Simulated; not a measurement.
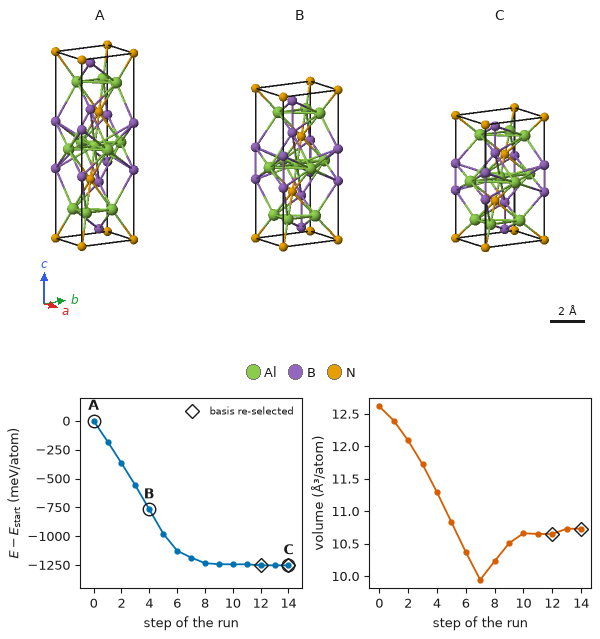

Frames of a relaxation of solid Al₃B₂N (a generated structure, set up in R-3m) (coarse preliminary run), marked on the history of the run. Style: ball-and-stick. Shown: the conventional cell (3 times the calculation's cell), slightly off an axis. Lengths and directions refer to the drawn axes.

The calculation used an electronic-structure code, DFT PBE, scalar-relativistic, plane waves, PAW. Settings: plane-wave cutoff 420 eV; k-point mesh 6 × 6 × 6; occupations gaussian; smearing width 0.1 eV; no spin polarisation; cell and atoms relaxed; force threshold 0.04 eV/Å; at most 70 steps.

What happens along the run?

The energy falls by 1253 meV per atom in 12 accepted moves (14 points after the start). The largest force component goes from 0.45 to 0.016 eV/Å. The pressure goes from −2.71 to 0.02 GPa. At 2 points the geometry stayed and the basis and grid were re-selected for the new cell (energy shift of 8.6 meV per atom at most each time). The largest moves relative to the cell, 0.12 Å, are those of B atoms. Al and N stay in place. The drawn cell changes as follows: a = b 4.806 → 5.462 Å (+13.7 %), c 11.351 → 7.476 Å (−34.1 %); the volume changes by −14.9 %. Near-neighbour distances that change, for instance: B–B 2.854 → 1.637 Å, Al–B 2.735 → 2.299 Å, Al–N 2.346 → 2.010 Å, Al–Al 2.403 → 2.731 Å. New near contacts form: B–B (2.85 → 1.64 Å). Bond angles that change, for instance: Al–N–Al 118.4° → 94.4°, Al–N–Al 61.6° → 85.6°, Al–Al–N 120.8° → 132.8°. The space group stays R-3m (No. 166). Energy changes below include the shifts from bases selected anew. From step 0 to 4: B atoms move most (0.17 Å), volume −10.5 %, energy −768 meV per atom. From step 4 to 14: B atoms move most (0.02 Å), volume −5.0 %, energy −484 meV per atom.

The PBE cell relaxation behind this (6 atoms in its input) took 34 s on one thread of Arm Neoverse V2, with a peak memory of 0.34 GiB. Launch command: `dft run input.yaml --threads 1 --pin off --max-ram 2560MiB --backend cpu --events-out ev --progress --plain --runs-dir out`. The host was shared, and the program was a development build.
